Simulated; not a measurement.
# Neighbours in LaN, shell by shell

LaN in the cubic space group F4̄3m; a = 5.505 Å. This is the relaxed structure, by LDA.

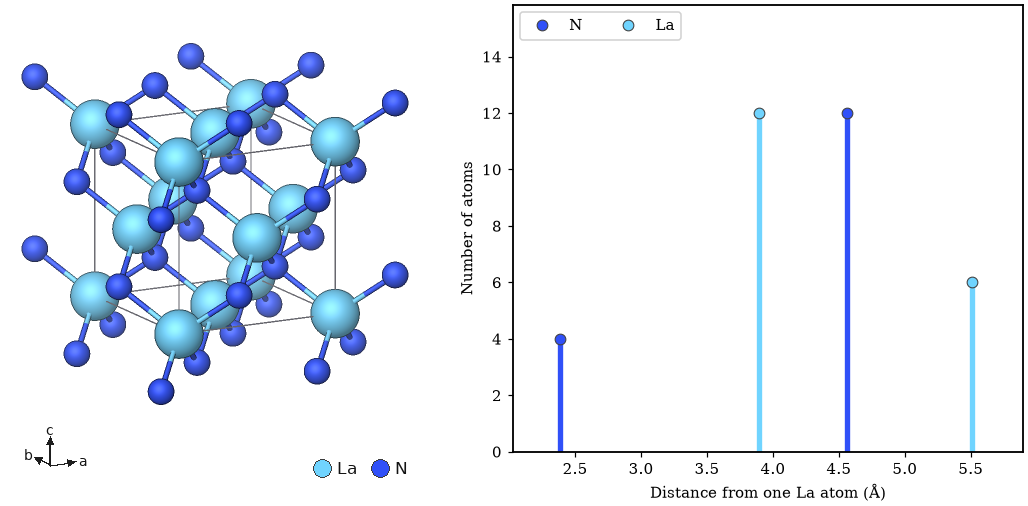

Counting outward from one La, the atoms come in shells: 4 N at 2.38 Å, 12 La at 3.89 Å, 12 N at 4.56 Å and 6 La at 5.51 Å. These are the distances at which a pair distribution function of the crystal peaks. The nearest other La atoms lie 3.89 Å away, 1.63 times as far as the first shell.

| distance (Å) | element | atoms |
| --- | --- | --- |
| 2.384 | N | 4 |
| 3.893 | La | 12 |
| 4.565 | N | 12 |
| 5.505 | La | 6 |

This arrangement was built for the calculation; it isn't taken from a measured crystal.

Run time: 4.7 s on 4 threads of Arm Neoverse V2, shared host (cell relaxation, LDA, LaN, 2 atoms, k-mesh 8×8×8, cutoff 420 eV).
